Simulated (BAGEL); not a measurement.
# A workflow on AgCl (silver chloride)

We compute the energy (HF/ANO-RCC-VDZP), then state gradients and their coupling (CASSCF(10,6)/ANO-RCC-VDZP) of AgCl (silver chloride). 

The results are computed with BAGEL 1.2.2.

2 further runs of the same task are left out: 2 set aside as unsound or not needed.

## Step 1: The system as given

The species is AgCl (2 atoms), meant as a singlet with charge 0. SMILES: `[Cl][Ag]`. The coordinates come from a PBE0-D4/def2-TZVP relaxation.

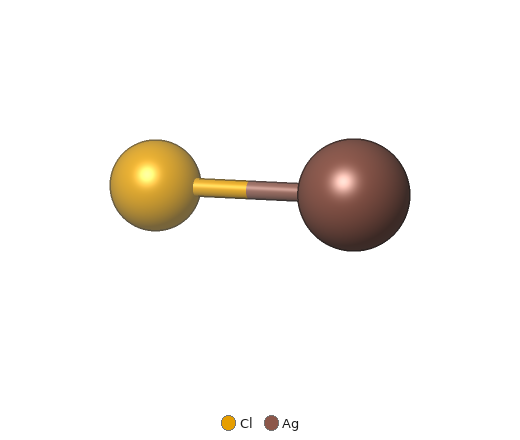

Viewed from a chosen angle; chlorine amber, silver brown.

## Step 2: The energy at HF/ANO-RCC-VDZP (DKH2, density fitting with AutoAux, Cartesian functions) (run 1)

Input file input.json:

```json
{ "bagel" : [

{
  "title" : "molecule",
  "basis" : "ano-rcc-vdzp.json",
  "df_basis" : "ano-rcc-vdzp-autoaux.json",
  "angstrom" : "true",
  "cartesian" : "true",
  "dkh" : "true",
  "geometry" : [
    { "atom" : "Cl", "xyz" : [    0.987600,   -0.377500,    0.491000 ] },
    { "atom" : "Ag", "xyz" : [   -0.958100,    0.317400,   -0.487000 ] }
  ]
},
{
  "title" : "hf",
  "charge" : 0
},
{
  "title" : "print",
  "file" : "orbitals.molden",
  "orbitals" : "true"
}

]}
```

The basis set ANO-RCC-VDZP is read from a file made from the Basis Set Exchange's data (not shown).

Started as:

```sh
$ BAGEL_NUM_THREADS=1 BAGEL input.json > input.out
```

The program printed:

```text
* using 1 threads per process

  ===============================================================
  ===============================================================

  Cartesian basis functions are used
  *** Geometry ***

  { "atom" : "Cl", "xyz" : [      1.866294,     -0.713372,      0.927856 ] },
  { "atom" : "Ag", "xyz" : [     -1.810547,      0.599799,     -0.920297 ] },

  Number of auxiliary basis functions:     1051

  Since a DF basis is specified, we compute 2- and 3-index integrals:
    o Being stored without compression. Storage requirement is 0.039 GB

  Number of basis functions:       68
  Number of electrons      :       64

    * METHOD: MOLECULE                             2.60

  *** RHF ***

  === Nuclear Repulsion ===
   184.9693796271

      * DIIS with orbital gradients will be used.

  === RHF iteration (ano-rcc-vdzp.json) ===
      0      -5685.44274395          0.22752905           0.41
      1      -5618.55165127          0.27764610           0.39
      2      -5762.04378154          0.12457218           0.40
      3      -5734.26416060          0.17542730           0.40
      4      -5772.66617218          0.02245990           0.41
      5      -5772.69407844          0.01896711           0.40
      6      -5772.76794620          0.01392928           0.40
      7      -5772.85741423          0.00234166           0.39
      8      -5772.86115035          0.00072034           0.39
      9      -5772.86176560          0.00036781           0.39
     10      -5772.86184254          0.00010713           0.39
     11      -5772.86186015          0.00003289           0.39
     12      -5772.86186241          0.00001183           0.39
     13      -5772.86186283          0.00000416           0.39
     14      -5772.86186288          0.00000107           0.39
     15      -5772.86186288          0.00000036           0.40
     16      -5772.86186288          0.00000012           0.40
     17      -5772.86186288          0.00000004           0.40
     18      -5772.86186288          0.00000002           0.40
     19      -5772.86186288          0.00000001           0.40
    * SCF iteration converged.

    * Permanent dipole moment:
           (    2.410991,    -0.861077,     1.211877) a.u.

    * METHOD: HF                                   8.35

    * METHOD: PRINT                                0.02

  ===============================================================
```

Run time: 11 s. Hardware: 1 thread of Arm Neoverse N1, shared host; peak memory 0.17 GiB.

## Step 3: State gradients and their coupling at CASSCF(10,6)/ANO-RCC-VDZP (DKH2, density fitting with AutoAux, Cartesian functions, 4 states averaged) (run 2)

Input file job.json:

```json
{ "bagel": [

{
  "title": "molecule",
  "basis": "ano-rcc-vdzp.json",
  "df_basis": "ano-rcc-vdzp-autoaux.json",
  "angstrom": "true",
  "cartesian": "true",
  "dkh": "true",
  "geometry": [
    { "atom": "Cl", "xyz": [    0.987600,   -0.377500,    0.491000 ] },
    { "atom": "Ag", "xyz": [   -0.958100,    0.317400,   -0.487000 ] }
  ]
},
{
  "title": "hf"
},
{
  "title": "forces",
  "dipole": "true",
  "grads": [
    {
      "title": "force",
      "target": 0
    },
    {
      "title": "force",
      "target": 1
    },
    {
      "title": "nacme",
      "target": 0,
      "target2": 1,
      "nacmtype": "full"
    }
  ],
  "method": [
    {
      "title": "casscf",
      "nstate": 4,
      "nact": 6,
      "nclosed": 27,
      "active": [25, 26, 27, 28, 29, 33],
      "maxiter": 200,
      "natocc": "true",
      "canonical": "true",
      "maxiter_micro": 50
    }
  ]
}

]}
```

The basis set ANO-RCC-VDZP is read from a file made from the Basis Set Exchange's data (not shown).

Started as:

```sh
$ BAGEL_NUM_THREADS=1 BAGEL job.json > job.out
```

The program printed:

```text
* using 1 threads per process

  ===============================================================
  ===============================================================

  Cartesian basis functions are used
  *** Geometry ***

  { "atom" : "Cl", "xyz" : [      1.866294,     -0.713372,      0.927856 ] },
  { "atom" : "Ag", "xyz" : [     -1.810547,      0.599799,     -0.920297 ] },

  Number of auxiliary basis functions:     1051

  Since a DF basis is specified, we compute 2- and 3-index integrals:
    o Being stored without compression. Storage requirement is 0.039 GB

  Number of basis functions:       68
  Number of electrons      :       64

    * METHOD: MOLECULE                             2.29

  *** RHF ***

  === Nuclear Repulsion ===
   184.9693796271

      * DIIS with orbital gradients will be used.

  === RHF iteration (ano-rcc-vdzp.json) ===
      0      -5685.44274395          0.22752905           0.39
      1      -5618.55165127          0.27764610           0.38
      2      -5762.04378154          0.12457218           0.38
      3      -5734.26416060          0.17542730           0.38
      4      -5772.66617218          0.02245990           0.38
      5      -5772.69407844          0.01896711           0.38
      6      -5772.76794620          0.01392928           0.39
      7      -5772.85741423          0.00234166           0.39
      8      -5772.86115035          0.00072034           0.40
      9      -5772.86176560          0.00036781           0.41
[... 6 lines of this table left out ...]
     16      -5772.86186288          0.00000012           0.40
     17      -5772.86186288          0.00000004           0.40
     18      -5772.86186288          0.00000002           0.39
     19      -5772.86186288          0.00000001           0.38
    * SCF iteration converged.

    * Permanent dipole moment:
           (    2.410991,    -0.861077,     1.211877) a.u.

    * METHOD: HF                                   8.22

  The gradients will be computed analytically.
  ---------------------------
      CASSCF calculation
  ---------------------------

    ==== Active orbitals : =====
         Orbital 25
         Orbital 26
         Orbital 27
         Orbital 28
         Orbital 29
         Orbital 33
    ============================

    * nstate   :      4
    * nclosed  :     27
    * nact     :      6
    * nvirt    :     35
  === CASSCF iteration (ano-rcc-vdzp.json) ===

    * Using the second-order algorithm

      0  0     -5772.86203356     2.85e-02      0.28
      0  1     -5772.56993370     0.00e+00      0.28
      0  2     -5772.56993369     0.00e+00      0.28
      0  3     -5772.55736482     0.00e+00      0.28

      1  0     -5772.82792308     1.90e-03      1.98
      1  1     -5772.67851161     0.00e+00      1.98
      1  2     -5772.67114239     0.00e+00      1.98
      1  3     -5772.67113702     0.00e+00      1.98

[... 25 lines of this table left out ...]
      7  0     -5772.84874866     7.88e-03      1.89
      7  1     -5772.69647353     0.00e+00      1.89
      7  2     -5772.69641823     0.00e+00      1.89
      7  3     -5772.64719277     0.00e+00      1.89
[... 1085 further lines ...]
    188  3     -5772.69611103     0.00e+00      1.78

    189  0     -5772.84150146     5.64e-08      1.82
    189  1     -5772.72431784     0.00e+00      1.82
    189  2     -5772.72385067     0.00e+00      1.82
    189  3     -5772.69611094     0.00e+00      1.82

    190  0     -5772.84150151     2.73e-08      1.82
    190  1     -5772.72431774     0.00e+00      1.82
    190  2     -5772.72385058     0.00e+00      1.82
[... 42 lines of this table left out ...]
    199  0     -5772.84150144     4.29e-08      1.86
    199  1     -5772.72431786     0.00e+00      1.86
    199  2     -5772.72385067     0.00e+00      1.86
    199  3     -5772.69611096     0.00e+00      1.86

  ERROR: EXCEPTION RAISED:  Max iteration reached during the second-order optimization.
```

Run time: 6 min. Hardware: 1 thread of Arm Neoverse N1, shared host; peak memory 0.2 GiB.

No converged result was reached.

## Step 4: Results

| quantity | value |
| --- | --- |
| run 1, HF/ANO-RCC-VDZP: total energy | -5772.86186 Eh |
| run 1, HF/ANO-RCC-VDZP: dipole moment | 7.20 D |
| run 1, HF/ANO-RCC-VDZP: HOMO energy | -10.44 eV |
| run 1, HF/ANO-RCC-VDZP: LUMO energy | -0.48 eV |
| run 1, HF/ANO-RCC-VDZP: HOMO–LUMO gap | 9.96 eV |
| run 2, CASSCF(10,6)/ANO-RCC-VDZP | no result (not converged) |

1 of the 2 runs did not end normally.
